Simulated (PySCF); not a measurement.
**One shape, several levels: C2H2N2S (1,3,4-Thiadiazole)**

Wanted: a comparison of 5 runs (HF/def2-SVP, HF/aug-cc-pVDZ, B3LYP/6-31G*, BP86/6-31G**, TPSS/6-31G**) of C2H2N2S (1,3,4-Thiadiazole). 

The calculation is run with PySCF 2.14.0.

## (1) The molecule

The species is C2H2N2S (7 atoms), meant as a singlet with charge 0. As SMILES, `c1nncs1`. The shape is that of a GFN2-xTB optimisation.

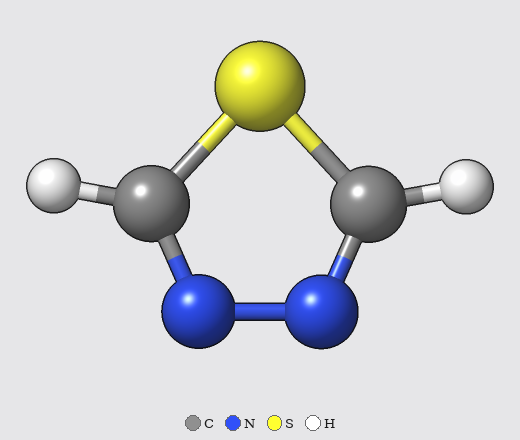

Viewed from a chosen angle; carbon grey, nitrogen blue, sulfur yellow, hydrogen white.

## (2) Energy and forces at HF/def2-SVP (run 1)

Contents of geometry.xyz:

```xyz
7

C     -0.450460     0.683410     0.846170
N     -1.236620    -0.120030     0.232690
N     -0.633370    -0.842260    -0.698210
C      0.618870    -0.595980    -0.804880
S      1.197900     0.615770     0.298310
H     -0.763510     1.343440     1.629030
H      1.267190    -1.084350    -1.503110
```

Contents of calc.py:

```python
# 1,3,4-Thiadiazole
import pyscf.grad
from pyscf import gto

mol = gto.M(
    atom='geometry.xyz',
    max_memory=1860,
    basis='def2-svp',
    verbose=4,
)

hf = mol.RHF()
hf.conv_tol = 1e-10
hf.kernel()
if not hf.converged:
    hf = hf.newton().run(hf.mo_coeff, hf.mo_occ)

e_final = hf.e_tot
print('Final energy', e_final)
grad = hf.Gradients().kernel()
hf.analyze()
```

Started as:

```console
$ OMP_NUM_THREADS=1 python calc.py
```

Output:

```text
PySCF version 2.14.0

[... 92 lines left out ...]
MO #4   energy= -11.3217940170474  occ= 2
[... 15 lines left out ...]
MO #20  energy= -0.42598153518419  occ= 2
[... 15 lines left out ...]
MO #36  energy= 0.697965119700162  occ= 0
[... 15 lines left out ...]
MO #52  energy= 1.15436069031804   occ= 0
[... 15 lines left out ...]
MO #68  energy= 2.23977949800888   occ= 0
[... 15 lines left out ...]
MO #84  energy= 3.83992615576789   occ= 0
[... 94 lines left out ...]
Dipole moment(X, Y, Z, Debye):  3.02603,  1.55652,  0.75352
```

Wall time 15 s (1 thread of Intel Xeon at 2.50GHz (Skylake/Cascade Lake), shared host); peak memory 0.16 GiB.

## (3) Energy and forces at HF/aug-cc-pVDZ (run 2)

Contents of calc.py:

```python
# 1,3,4-Thiadiazole
import pyscf.grad
from pyscf import gto

mol = gto.M(
    atom=[
    ('C', (-0.450460, 0.683410, 0.846170)),
    ('N', (-1.236620, -0.120030, 0.232690)),
    ('N', (-0.633370, -0.842260, -0.698210)),
    ('C', (0.618870, -0.595980, -0.804880)),
    ('S', (1.197900, 0.615770, 0.298310)),
    ('H', (-0.763510, 1.343440, 1.629030)),
    ('H', (1.267190, -1.084350, -1.503110)),
],
    spin=0,
    verbose=4,
    max_memory=1860,
    basis='aug-cc-pvdz',
)

myscf = mol.RHF()
myscf.conv_tol = 1e-10
myscf.kernel()
if not myscf.converged:
    myscf = myscf.newton().run(myscf.mo_coeff, myscf.mo_occ)

e_tot = myscf.e_tot
print(f'total energy: {e_tot:.8f} hartree')
grad = myscf.Gradients().kernel()
dip = myscf.dip_moment()
pop, q = myscf.mulliken_pop()
```

Started as:

```console
$ OMP_NUM_THREADS=1 python calc.py
```

Output:

```text
PySCF version 2.14.0

[... 65 lines left out ...]
converged SCF energy = -583.304844065761
total energy: -583.30484407 hartree
[... 13 lines left out ...]
Dipole moment(X, Y, Z, Debye):  2.96073,  1.52276,  0.73743
[... 145 lines left out ...]
charge of    6H =     -0.17775
```

Run time: 74 s. Hardware: 1 thread of Intel Xeon at 2.50GHz (Skylake/Cascade Lake), shared host; peak memory 0.45 GiB.

Runs 3 to 4 aren't shown in full; the table further down has their settings and results.

## (4) Energy and forces at TPSS/6-31G(d,p) (spherical functions) (run 5)

Contents of job.py:

```python
import pyscf.grad
from pyscf import gto, dft

mol = gto.M(
    atom='''
C     -0.851246     1.291458     1.599030
N     -2.336873    -0.226824     0.439720
N     -1.196896    -1.591641    -1.319426
C      1.169495    -1.126239    -1.521003
S      2.263703     1.163637     0.563724
H     -1.442825     2.538734     3.078421
H      2.394642    -2.049125    -2.840466
''',
    unit='bohr',
    basis='6-31g**',
    max_memory=1860,
    verbose=4,
)

mf = dft.RKS(mol)
mf.xc = 'tpss'
mf.conv_tol = 1e-10
mf.grids.level = 5
mf.kernel()
if not mf.converged:
    mf = mf.newton().run(mf.mo_coeff, mf.mo_occ)

etot = mf.e_tot
print('E(%s) = %.9f' % ('TPSS', etot))
grad = mf.Gradients().kernel()
dip = mf.dip_moment()
pop, q = mf.mulliken_pop()
```

Started as:

```console
$ OMP_NUM_THREADS=1 python job.py
```

Output:

```text
PySCF version 2.14.0

[... 78 lines left out ...]
converged SCF energy = -585.107524296004
[... 15 lines left out ...]
Dipole moment(X, Y, Z, Debye):  2.37302,  1.22034,  0.59140
[... 92 lines left out ...]
charge of    6H =      0.17421
```

It took 2.6 min on 1 thread of Intel Xeon at 2.50GHz (Skylake/Cascade Lake), shared host; peak memory 0.82 GiB.

## (5) All runs side by side

```tsv
run	level	Cartesian functions	integration grid	energy (Eh)	dipole moment (D)	HOMO energy (eV)	LUMO energy (eV)	wall time
1	HF/def2-SVP	no	–	-582.999389	3.49	-10.89	2.62	15 s
2	HF/aug-cc-pVDZ	no	–	-583.304844	3.41	-10.78	0.93	74 s
3	B3LYP/6-31G* (Cartesian functions)	yes	5	-585.062676	2.93	-7.21	-1.23	68 s
4	BP86/6-31G** (spherical functions)	no	5	-585.094636	2.72	-6.06	-2.10	85 s
5	TPSS/6-31G** (spherical functions)	no	5	-585.107524	2.73	-6.11	-1.89	2.6 min
```

## (6) Summary of results

| quantity | value |
| --- | --- |
| run 5: total energy | -585.10752 Eh |
| run 5: dipole moment | 2.73 D |
| run 5: HOMO energy | -6.11 eV |
| run 5: LUMO energy | -1.89 eV |
| run 5: HOMO–LUMO gap | 4.22 eV |
| run 5: largest force on an atom | 2.295 eV/Å |

In words: The dipole moment (its size) runs from 2.72 D (BP86/6-31G**) to 3.49 D (HF/def2-SVP). The two ends differ in method and basis. The HOMO–LUMO gap runs from 3.97 eV (BP86/6-31G**) to 13.52 eV (HF/def2-SVP). Totals of different functionals can't be ranked against each other. All runs together took 6.6 min, the longest 2.6 min.
